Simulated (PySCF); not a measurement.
System: C$_{5}$H$_{11}$O$_{2}$Si (SMILES C=C(C)O[SiH-]COC) (charge −1).

Input

```
{"job": {"kind": "nmr", "xc": "PBE0", "basis": "pcSseg-1"}, "charge": -1, "multiplicity": 1}
C     -2.364323     1.228375     0.218840
C     -2.000513    -0.044911     0.380058
C     -2.650565    -1.157231    -0.412906
O     -1.094743    -0.447827     1.250958
Si     0.553313    -0.857909     0.875193
C      1.372510     0.882434     0.681911
O      2.795827     0.845246     0.911939
C      3.413177    -0.153342     0.169790
H     -1.894105     2.018036     0.780198
H     -3.130172     1.514827    -0.484673
H     -1.868241    -1.736746    -0.900431
H     -3.181876    -1.826033     0.265700
H     -3.343989    -0.769126    -1.156747
H      0.414197    -1.182214    -0.609655
H      1.000909     1.576065     1.443421
H      1.212257     1.369083    -0.304829
H      3.015692    -1.139455     0.441396
H      4.483972    -0.102621     0.383669
H      3.256870    -0.007402    -0.910968
```

Launched as:

```sh
OMP_NUM_THREADS=1 python probes_run.py task.json out
```

Geometry: GFN2-xTB.

Level of theory: PBE0/pcSseg-1, SCF density, gas phase, non-relativistic (PySCF).

What will maps of the electron density and electron localisation function show?

Answer. C–H (1.09 Å): ρ at the midpoint is about 2 e/Å³; the ELF climbs to about 1 towards the hydrogen, as it does in any bond to H (an ordinary covalent bond to hydrogen).
C–O (1.39 Å): ρ is about 2.2 e/Å³ halfway, with its minimum of 1.9 e/Å³ about 0.5 Å from C; the ELF peaks at about 0.90 between the atoms (a shared but strongly polarised pair).

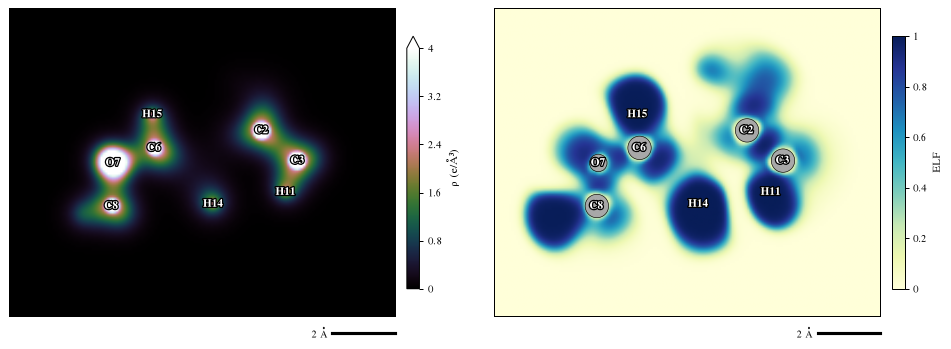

Computed electron density and electron localisation function on the plane of atoms C2, C3 and H11, in this order. Grey discs cover the atomic cores in the ELF map. 

The PBE0/pcSseg-1 NMR shielding run behind this (19 atoms in its input) needed 36 s of wall time on one thread of AMD EPYC 7R43, with a peak memory of 0.94 GiB. The host was shared, so the time is rough.
